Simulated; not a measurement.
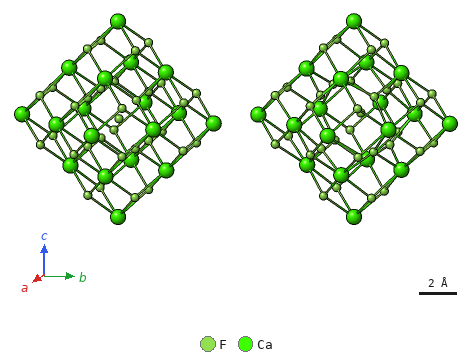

Two geometries of a defect cell of composition F₆₅Ca₃₁ (cell charge −2), drawn at one scale. One is the start of a relaxation, the other its converged end. The picture is a ball-and-stick view of the atoms within 5.8 Å of the atom that moves most (axes of the cell of the calculation (origin shifted)), seen slightly off an axis.

Theory: DFT, PBEsol, PAW, plane waves. Settings: plane-wave cutoff 420 eV; k-point mesh 1 × 1 × 1; mesh shifted by (0.25, 0.25, 0.25); collinear spin; atoms relaxed in a fixed cell; force threshold 0.03 eV/Å; at most 80 steps.

> Which of the two is the end point?

The right one is the relaxed one. The energy falls by 3.261 eV per cell of the calculation in 10 geometry steps. The largest force component goes from 1.8 to 0.0061 eV/Å. An F atom moves most: 0.47 Å along [−1 1 1]. By element the largest moves are F 0.47 Å, Ca 0.11 Å. The cell doesn't change. Near-neighbour distances that change, for instance: Ca–F 2.419 → 2.209 Å, Ca–F 2.392 → 2.208 Å, Ca–F 2.400 → 2.234 Å, Ca–F 2.356 → 2.208 Å. Bond angles that change, for instance: Ca–F–Ca 108.1° → 118.8°, Ca–F–Ca 108.8° → 118.7°, Ca–F–Ca 108.3° → 117.3°. Cost: 29 s on 1 × NVIDIA GB300 Max-Q with 8 threads of Arm Neoverse-V2, peak memory 2.3 GiB.

Limits of the set-up: the cell is charged, on a uniform background, and energies carry no finite-size correction.
